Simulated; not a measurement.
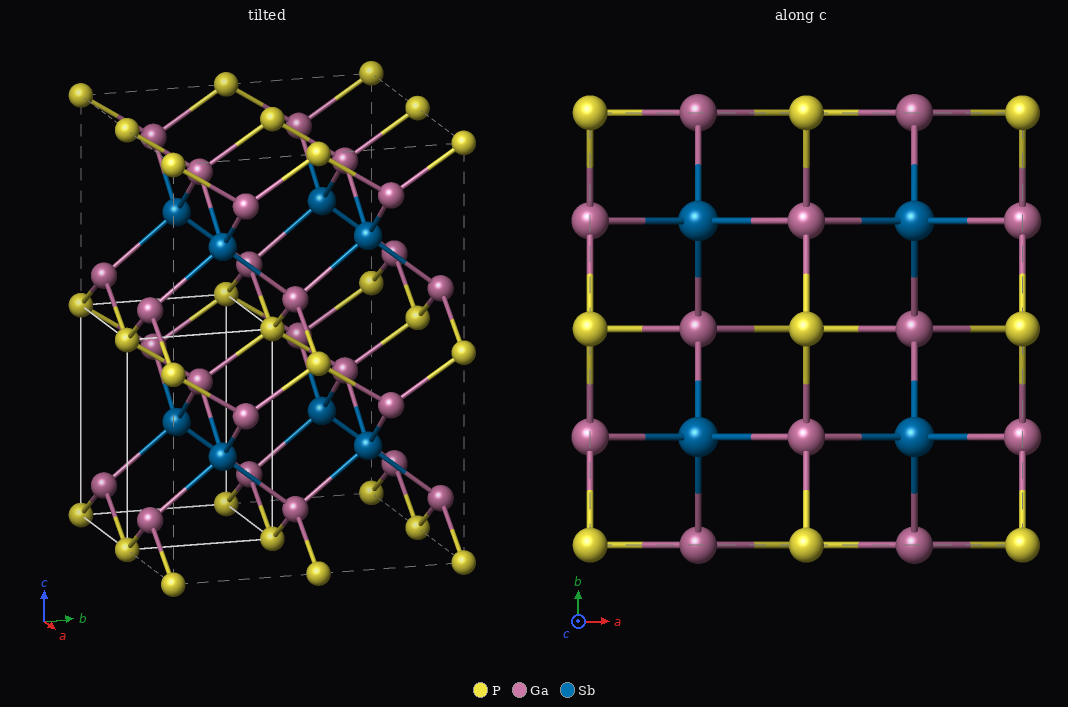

The image is a ball-and-stick drawing of a crystal, viewed slightly off an axis and along the c axis. One conventional unit cell is drawn solid; the view covers 2×2×2 cells.

Ga2SbP, space group P-4m2 (No. 115), a = 4.09 Å, b = 4.09 Å, c = 5.80 Å, α = 90.00°, β = 90.00°, γ = 90.00°.

Level of theory and settings: difference of finished runs, DFT, PBE, plane waves, PAW, a kinetic-energy cutoff of 420 eV.

**Does it come out as a metal, or with a gap?**

A semiconductor at this level, with a gap of 0.14 eV.

The model was built from a structure type filled with these elements by a generator (whether the compound takes this form wasn't checked). Earlier steps of the study may have refined or changed the cell and positions. It went into a calculation with the program.
